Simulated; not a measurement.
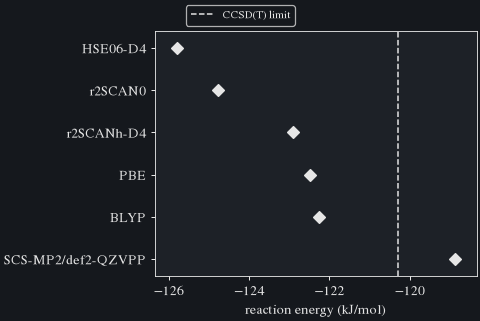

Electronic reaction energy of CH₅NOSn (C[O][Sn][NH2]) [singlet] + HBr (Br) → CH₃BrOSn (C[O][Sn][Br]) [singlet] + NH₃ (N) (SMILES in brackets) at several levels (functionals in def2-TZVPP unless a basis is named), isolated molecules at PBE0-D4 triple-zeta geometries, minima by their frequencies, no zero-point or thermal terms. The line is frozen-core CCSD(T) at the basis limit (MP2 extrapolated from triple and quadruple zeta, plus CCSD(T) less MP2 in a smaller set). No dispersion term is added to r2SCAN0, PBE and BLYP. The distance of SCS-MP2/def2-QZVPP to the limit includes basis error. Core potentials past Kr. The limit lies 8.5 kJ/mol from CCSD(T)/def2-TZVPP, so the line itself is uncertain by a part of that.

### What do zero-point energy and temperature add?

Zero-point change 11.6 kJ/mol; at 298.15 K and 1 bar the CCSD(T) limit plus thermal terms gives an enthalpy of reaction of −108.2 and a free energy of −110.6 kJ/mol (harmonic PBE0-D4 modes, ideal gas).

### What range do the values span, the line included?

From −125.8 kJ/mol (HSE06-D4) to −118.9 kJ/mol (SCS-MP2/def2-QZVPP).

Known limits of this run: no scalar relativity up to krypton; outer-core shells are correlated without core-valence functions, which makes the correlated values less sure; spin-orbit coupling is left out, and with Sn it can shift these values; one conformer of each flexible molecule.
